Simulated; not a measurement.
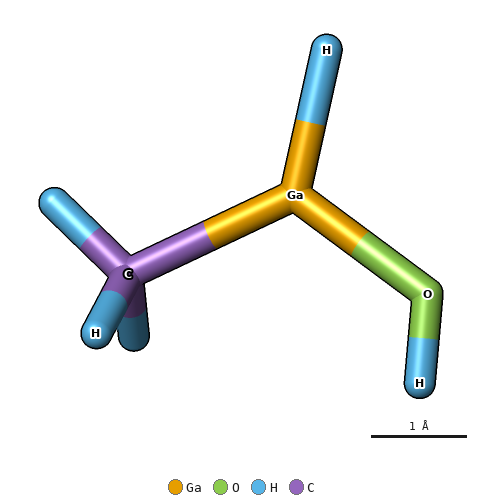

*The input geometry (stick view, seen at a tilt). Sticks mark near contacts.*

Bond lengths as drawn: C–Ga 1.98 Å, C–H 1.09 Å, Ga–H 1.57 Å, Ga–O 1.78 Å and H–O 0.94 Å.

## Nudged elastic band, with input and output: CH5GaO

CH5GaO, computed with RHF/def2-SVP.

It belongs to a series of runs on one base structure; here: band between the two ends.

**The program's output**
```
Engine: dft, aarch64-unknown-linux-gnu
Functional definition: HF
  exchange = exact_x
  correlation = 0
913 factors; integrals over basis functions are off by at most 3.6e-4 eV
mean field evaluation 1: about -55468.8798 eV, gradient 4.1e1 eV
mean field evaluation 2: about -55468.9138 eV, gradient 4.1e1 eV
mean field evaluation 4: about -55472.4436 eV, gradient 3.2e0 eV
mean field evaluation 8: about -55472.4806 eV, gradient 1.3e-4 eV
mean field -55472.48064607 eV, -2038.5760631450 hartree, gradient 2.0e-5 eV, S^2 0.000000; 0 other end points of the search recorded, 0 dependent functions left out
the calculation of the forces begins
reference -55472.48064607 eV, -2038.5760631450 hartree; 25, 25 occupied and 60, 60 virtual orbitals, 913 factors
915 factors; integrals over basis functions are off by at most 1.4e-3 eV
mean field evaluation 16: about -55471.4624 eV, gradient 8.0e-1 eV
mean field -55471.46599261 eV, -2038.5387753182 hartree, gradient 1.6e-5 eV, S^2 0.000000; 0 other end points of the search recorded, 0 dependent functions left out
[... from here on the field's lines of each further geometry are left out, up to the last ...]
NEB iter   1: max|band force component| = 2.570e1 eV/Å  barrier→ = 5.7968 eV  barrier← = 4.7821 eV  Δτ_max = 0.2000 Å  (315 SCF iters)
NEB iter   2: max|band force component| = 2.700e0 eV/Å  barrier→ = 4.5465 eV  barrier← = 3.5318 eV  Δτ_max = 0.2000 Å  (248 SCF iters)
NEB iter   3: max|band force component| = 3.365e0 eV/Å  barrier→ = 4.0794 eV  barrier← = 3.0648 eV  Δτ_max = 0.1043 Å  (230 SCF iters)
NEB iter   4: max|band force component| = 2.010e0 eV/Å  barrier→ = 3.8265 eV  barrier← = 2.8118 eV  Δτ_max = 0.0995 Å  (226 SCF iters)
NEB iter   5: max|band force component| = 1.184e0 eV/Å  barrier→ = 3.6573 eV  barrier← = 2.6426 eV  Δτ_max = 0.0999 Å  (227 SCF iters)
NEB iter   6: max|band force component| = 6.418e-1 eV/Å  barrier→ = 3.5204 eV  barrier← = 2.5057 eV  Δτ_max = 0.1931 Å  (229 SCF iters)
NEB iter   7: max|band force component| = 7.654e-1 eV/Å  barrier→ = 3.4918 eV  barrier← = 2.4772 eV  Δτ_max = 0.0998 Å  (232 SCF iters)
NEB iter   8: max|band force component| = 8.369e-1 eV/Å  barrier→ = 3.3565 eV  barrier← = 2.3418 eV  Δτ_max = 0.0505 Å  (231 SCF iters)
NEB iter   9: max|band force component| = 5.116e-1 eV/Å  barrier→ = 3.3135 eV  barrier← = 2.2988 eV  Δτ_max = 0.0506 Å  (235 SCF iters)
NEB iter  10: max|band force component| = 2.001e0 eV/Å  barrier→ = 3.2339 eV  barrier← = 2.2193 eV  CI = image 4  Δτ_max = 0.0502 Å  (236 SCF iters)
NEB iter  11: max|band force component| = 1.149e0 eV/Å  barrier→ = 3.3703 eV  barrier← = 2.3557 eV  CI = image 4  Δτ_max = 0.0988 Å  (234 SCF iters)
NEB iter  12: max|band force component| = 2.459e-1 eV/Å  barrier→ = 3.4236 eV  barrier← = 2.4089 eV  CI = image 4  Δτ_max = 0.1923 Å  (232 SCF iters)
NEB iter  13: max|band force component| = 1.932e-1 eV/Å  barrier→ = 3.4222 eV  barrier← = 2.4075 eV  CI = image 4  Δτ_max = 0.0911 Å  (235 SCF iters)
NEB iter  14: max|band force component| = 3.003e-1 eV/Å  barrier→ = 3.4213 eV  barrier← = 2.4066 eV  CI = image 4  Δτ_max = 0.0429 Å  (233 SCF iters)
NEB iter  15: max|band force component| = 7.269e-2 eV/Å  barrier→ = 3.4207 eV  barrier← = 2.4060 eV  CI = image 4  Δτ_max = 0.0153 Å  (233 SCF iters)
the calculation of the forces begins
reference -55471.44602766 eV, -2038.5380416200 hartree; 25, 25 occupied and 60, 60 virtual orbitals, 914 factors
914 factors; integrals over basis functions are off by at most 8.1e-4 eV
mean field evaluation 928: about -55469.0601 eV, gradient 9.8e-2 eV
mean field -55469.06024495 eV, -2038.4503657224 hartree, gradient 2.3e-5 eV, S^2 0.000000; 1 other end points of the search recorded, 0 dependent functions left out
the calculation of the forces begins
reference -55469.06024495 eV, -2038.4503657224 hartree; 25, 25 occupied and 60, 60 virtual orbitals, 914 factors
NEB iter  16: max|band force component| = 2.558e-2 eV/Å  barrier→ = 3.4204 eV  barrier← = 2.4057 eV  CI = image 4  Δτ_max = 0.0000 Å  (453 SCF iters)
```

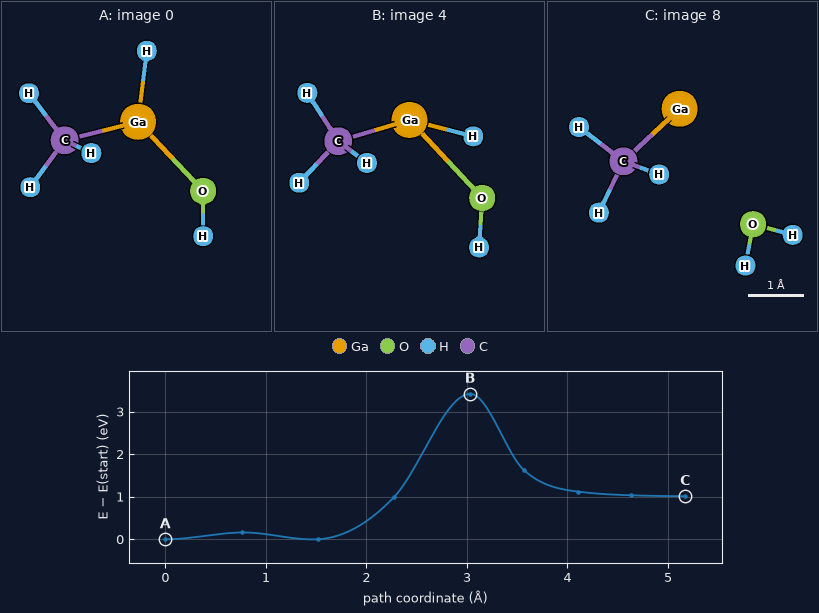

*Images of the last band (counted from 0; ball-and-stick, seen at a tilt) above the energy along the path; the line is a cubic interpolation that uses the forces.*

The highest image is number 4, 3.420 eV above the start and 2.406 eV above the end (the climbing image); the end lies 1.015 eV above the start. The path is 5.17 Å long. The band converged in 16 iterations.

```
Total energy: -55469.06024495 eV, -2038.4503657224 hartree
Atom 0 at     0.305250    -0.011346    -0.556353 Å, force    -0.002821     0.005135     0.003949 eV/Å
Atom 1 at     0.733474     0.147646     1.372461 Å, force     0.007586    -0.019481    -0.002816 eV/Å
Atom 2 at     0.540320    -0.378900     2.141377 Å, force    -0.008491     0.010780     0.007659 eV/Å
Atom 3 at     1.661686    -0.142759     0.387595 Å, force     0.003395     0.005797    -0.007725 eV/Å
Atom 4 at    -1.629808     0.023691    -1.007993 Å, force     0.000469     0.003935     0.004800 eV/Å
Atom 5 at    -2.100625    -0.912590    -0.692593 Å, force    -0.003347    -0.003383    -0.001028 eV/Å
Atom 6 at    -2.118268     0.840890    -0.469808 Å, force     0.002401    -0.002011    -0.002026 eV/Å
Atom 7 at    -1.808429     0.151965    -2.076984 Å, force     0.000809    -0.000772    -0.002812 eV/Å
Dipole moment:    -0.291280    -0.234635    -0.035251 e Å
this run last wrote the band of iteration 16 to [file]
```

**The last band as extended XYZ (Å, eV, eV/Å)**
```
8
Properties=species:S:1:pos:R:3:forces:R:3 image=0 energy=-55472.48065
Ga    0.3711   -0.0132   -0.0937    0.0187   0.0061  -0.0212
O     0.5860   -0.1324    1.6712   -0.0095  -0.0015  -0.0046
H    -0.1571   -0.1923    2.2486   -0.0001   0.0002   0.0050
H     1.7236    0.0765   -0.8803   -0.0059  -0.0020   0.0083
C    -1.4600   -0.0049   -0.8553   -0.0069  -0.0051   0.0155
H    -1.9861   -0.9305   -0.6049   -0.0006   0.0030  -0.0009
H    -2.0468    0.8220   -0.4460   -0.0001  -0.0014   0.0000
H    -1.4470    0.0934   -1.9419    0.0043   0.0007  -0.0021
8
Properties=species:S:1:pos:R:3:forces:R:3 image=1 energy=-55472.31889
Ga    0.2876   -0.0088   -0.0575    0.0016  -0.0069  -0.0029
O     0.3916    0.2302    1.7077    0.0262   0.0009  -0.0024
H     0.2901   -0.4016    2.3980   -0.0396   0.0011  -0.0031
H     1.6672   -0.1646   -0.7959    0.0007   0.0081  -0.0125
C    -1.4959    0.0179   -0.9180    0.0057   0.0110   0.0070
H    -1.9956   -0.9462   -0.7837    0.0020  -0.0064   0.0050
H    -2.1323    0.7801   -0.4627    0.0040  -0.0047   0.0025
H    -1.4292    0.2117   -1.9902   -0.0006  -0.0032   0.0065
8
Properties=species:S:1:pos:R:3:forces:R:3 image=2 energy=-55472.47922
Ga    0.2222   -0.0622   -0.0561   -0.0120  -0.0331   0.0880
O     0.0612    0.0077    1.7176   -0.1007  -0.0663   0.0666
H     0.8001   -0.2003    2.2638    0.0607   0.0742   0.0507
H     1.7054   -0.2357   -0.5471   -0.0402   0.0004  -0.1909
C    -1.5270    0.0442   -0.9663   -0.0067   0.0257   0.0301
H    -2.0749   -0.8764   -0.7449    0.0005  -0.0018  -0.0222
H    -2.0962    0.8643   -0.5213   -0.0021  -0.0014  -0.0268
H    -1.5072    0.1771   -2.0480    0.1006   0.0023   0.0045
8
Properties=species:S:1:pos:R:3:forces:R:3 image=3 energy=-55471.48536
Ga    0.2849   -0.0209   -0.2472   -0.0781  -0.0469   1.2082
O     0.3476    0.2449    1.5322   -1.4852   0.4111   0.5995
H     0.5975   -0.4056    2.1622    0.2164  -0.0571   0.0870
H     1.8150   -0.2358   -0.1097    0.5855  -0.3379  -1.8896
C    -1.5700    0.0333   -1.0008    0.2341   0.0211   0.0244
H    -2.0631   -0.8987   -0.6988    0.1444   0.0323  -0.0122
H    -2.0892    0.8378   -0.4699    0.1140  -0.0226  -0.0279
H    -1.7391    0.1636   -2.0703    0.2690   0.0000   0.0106
8
Properties=species:S:1:pos:R:3:forces:R:3 image=4 energy=-55469.06025
Ga    0.3053   -0.0113   -0.5564   -0.0028   0.0051   0.0039
O     0.7335    0.1476    1.3725    0.0076  -0.0195  -0.0028
H     0.5403   -0.3789    2.1414   -0.0085   0.0108   0.0077
H     1.6617   -0.1428    0.3876    0.0034   0.0058  -0.0077
C    -1.6298    0.0237   -1.0080    0.0005   0.0039   0.0048
H    -2.1006   -0.9126   -0.6926   -0.0033  -0.0034  -0.0010
H    -2.1183    0.8409   -0.4698    0.0024  -0.0020  -0.0020
H    -1.8084    0.1520   -2.0770    0.0008  -0.0008  -0.0028
8
Properties=species:S:1:pos:R:3:forces:R:3 image=5 energy=-55470.85521
Ga    0.3212   -0.0215   -0.8620    0.0832  -0.0426  -1.3484
O     0.8312    0.1667    1.3091    0.4121   0.0191  -0.2491
H     0.6431   -0.3782    2.0684    0.4048  -0.0757  -0.3124
H     1.5952   -0.1257    0.7769   -0.3104   0.0426   1.7857
C    -1.6721    0.0196   -0.9944   -0.1719   0.0297   0.0428
H    -2.1239   -0.9235   -0.6727   -0.1009  -0.0180   0.0273
H    -2.1488    0.8440   -0.4606   -0.1184   0.0375   0.0341
H    -1.8623    0.1371   -2.0670   -0.1984   0.0075   0.0200
8
Properties=species:S:1:pos:R:3:forces:R:3 image=6 energy=-55471.35848
Ga    0.3525   -0.0032   -1.1820    0.0222   0.0060  -0.2067
O     0.8309    0.1247    1.2647   -0.0040  -0.0389  -0.0258
H     0.5860   -0.3460    2.0497   -0.0432   0.0087  -0.0092
H     1.7439   -0.0630    1.0986    0.0938   0.0224   0.2145
C    -1.6848    0.0040   -1.0242   -0.0059  -0.0008  -0.0232
H    -2.0881   -0.9380   -0.6333    0.0182   0.0039   0.0206
H    -2.0991    0.8232   -0.4267    0.0396  -0.0013   0.0198
H    -2.0578    0.1169   -2.0492   -0.1207  -0.0001   0.0101
8
Properties=species:S:1:pos:R:3:forces:R:3 image=7 energy=-55471.44603
Ga    0.3877    0.0581   -1.3827    0.0062   0.0084  -0.0295
O     0.8227    0.0175    1.1243   -0.0006  -0.0165  -0.0191
H     0.3532   -0.2683    1.8955   -0.0344   0.0123  -0.0227
H     1.7466   -0.0591    1.3154    0.0005   0.0003   0.0307
C    -1.6337    0.0007   -1.0057    0.0073   0.0020   0.0043
H    -1.9496   -0.9438   -0.5453    0.0202  -0.0019   0.0137
H    -1.9652    0.8157   -0.3514    0.0196  -0.0014   0.0106
H    -2.1782    0.0977   -1.9525   -0.0188  -0.0031   0.0121
8
Properties=species:S:1:pos:R:3:forces:R:3 image=8 energy=-55471.46599
Ga    0.4289    0.1121   -1.4835    0.0020  -0.0005   0.0055
O     0.7964   -0.0772    0.9847   -0.0028  -0.0008   0.0004
H     0.1234   -0.1637    1.6453    0.0036   0.0000   0.0021
H     1.6345   -0.0988    1.4234   -0.0028   0.0007  -0.0019
C    -1.5586    0.0024   -0.9438   -0.0024   0.0008  -0.0156
H    -1.7868   -0.9354   -0.4212    0.0035  -0.0010   0.0014
H    -1.8465    0.8291   -0.2818    0.0039   0.0010   0.0021
H    -2.2076    0.0501   -1.8254   -0.0049  -0.0004   0.0059
```

The run was set up as follows.

**Input file**
```yaml
crystal:
  periodic: [false, false, false]
  atoms:
    - { symbol: Ga, position_ang: [0.371104, -0.013151, -0.093721] }
    - { symbol: O, position_ang: [0.58596, -0.132396, 1.671156] }
    - { symbol: H, position_ang: [-0.157113, -0.192296, 2.248646] }
    - { symbol: H, position_ang: [1.723569, 0.076455, -0.880291] }
    - { symbol: C, position_ang: [-1.460024, -0.004934, -0.855292] }
    - { symbol: H, position_ang: [-1.986052, -0.930522, -0.60494] }
    - { symbol: H, position_ang: [-2.046805, 0.822032, -0.445974] }
    - { symbol: H, position_ang: [-1.447038, 0.093409, -1.941883] }
basis:
  gaussian: { orbitals: def2-SVP }
hamiltonian:
  xc: hf
neb:
  order_check: false
  images: 7
  f_tol: 0.05
  max_iterations: 60
  final_atoms:
    - { symbol: Ga, position_ang: [0.42886111, 0.11214061, -1.48345531] }
    - { symbol: O, position_ang: [0.79641956, -0.07724818, 0.98465057] }
    - { symbol: H, position_ang: [0.12343665, -0.16372364, 1.64525907] }
    - { symbol: H, position_ang: [1.63448621, -0.09880683, 1.4234201] }
    - { symbol: C, position_ang: [-1.55862846, 0.00242093, -0.94379475] }
    - { symbol: H, position_ang: [-1.78684162, -0.93534997, -0.42116834] }
    - { symbol: H, position_ang: [-1.84650188, 0.82911263, -0.28177097] }
    - { symbol: H, position_ang: [-2.20763057, 0.05005145, -1.82543936] }
  initial_path:
    images:
      - { positions_ang: [[0.371104, -0.013151, -0.093721], [0.58596, -0.132396, 1.671156], [-0.157113, -0.192296, 2.248646], [1.723569, 0.076455, -0.880291], [-1.460024, -0.004934, -0.855292], [-1.986052, -0.930522, -0.60494], [-2.046805, 0.822032, -0.445974], [-1.447038, 0.093409, -1.941883]] }
      - { positions_ang: [[0.27847811, -0.01026134, -0.07091122], [0.76123222, -0.10068259, 1.63230112], [-0.02326443, -0.21532862, 2.15072876], [1.73187768, 0.0556846, -0.60576663], [-1.52465195, -0.00282954, -0.88765525], [-2.05959898, -0.92925854, -0.64200583], [-2.11479146, 0.83773245, -0.50359446], [-1.4656802, 0.08354057, -1.9753955]] }
      - { positions_ang: [[0.18585222, -0.00737168, -0.04810144], [0.93650445, -0.06896917, 1.59344624], [0.11058414, -0.23836123, 2.05281152], [1.74018637, 0.0349142, -0.33124225], [-1.5892799, -0.00072508, -0.9200185], [-2.13314596, -0.92799508, -0.67907165], [-2.18277793, 0.8534329, -0.56121492], [-1.48432239, 0.07367214, -2.008908]] }
      - { positions_ang: [[0.09322634, -0.00448202, -0.02529166], [1.11177667, -0.03725576, 1.55459136], [0.24443271, -0.26139385, 1.95489428], [1.74849505, 0.0141438, -0.05671788], [-1.65390786, 0.00137938, -0.95238175], [-2.20669294, -0.92673162, -0.71613748], [-2.25076439, 0.86913335, -0.61883538], [-1.50296459, 0.06380371, -2.0424205]] }
      - { positions_ang: [[0.00060045, -0.00159235, -0.00248188], [1.28704889, -0.00554234, 1.51573647], [0.37828128, -0.28442647, 1.85697704], [1.75680373, -0.0066266, 0.2178065], [-1.71853581, 0.00348385, -0.984745], [-2.28023991, -0.92546816, -0.7532033], [-2.31875085, 0.8848338, -0.67645584], [-1.52160678, 0.05393528, -2.075933]] }
      - { positions_ang: [[0.10766561, 0.02684089, -0.37272524], [1.16439156, -0.0234688, 1.382965], [0.31457012, -0.25425076, 1.80404755], [1.72622435, -0.02967165, 0.5192099], [-1.67855897, 0.00321812, -0.97450744], [-2.15689034, -0.92793862, -0.67019456], [-2.20068861, 0.87090351, -0.57778462], [-1.69311273, 0.05296432, -2.01330959]] }
      - { positions_ang: [[0.21473078, 0.05527413, -0.74296859], [1.04173423, -0.04139526, 1.25019352], [0.25085897, -0.22407506, 1.75111806], [1.69564497, -0.05271671, 0.8206133], [-1.63858213, 0.00295239, -0.96426988], [-2.03354077, -0.93040907, -0.58718582], [-2.08262637, 0.85697322, -0.47911341], [-1.86461868, 0.05199336, -1.95068618]] }
      - { positions_ang: [[0.32179594, 0.08370737, -1.11321195], [0.91907689, -0.05932172, 1.11742205], [0.18714781, -0.19389935, 1.69818856], [1.66506559, -0.07576177, 1.1220167], [-1.59860529, 0.00268666, -0.95403231], [-1.91019119, -0.93287952, -0.50417708], [-1.96456412, 0.84304292, -0.38044219], [-2.03612462, 0.0510224, -1.88806277]] }
      - { positions_ang: [[0.42886111, 0.11214061, -1.48345531], [0.79641956, -0.07724818, 0.98465057], [0.12343665, -0.16372364, 1.64525907], [1.63448621, -0.09880683, 1.4234201], [-1.55862846, 0.00242093, -0.94379475], [-1.78684162, -0.93534997, -0.42116834], [-1.84650188, 0.82911263, -0.28177097], [-2.20763057, 0.05005145, -1.82543936]] }
```

Command:
```bash
dft run input.yaml --threads 1 --pin off --max-ram 2048MiB --backend cpu --events-out ev --progress --plain --runs-dir out
```

**Key numbers**

- outcome: converged
- highest image above the start: 3.420 eV
- highest image above the end: 2.406 eV
- hardware: 1 thread of Arm Neoverse V1, 24 GiB of memory available, shared host
- wall time: 3 min
- peak memory: 0.16 GiB

**Notes**

Whether the highest image is a saddle point, and of what order, was not checked.
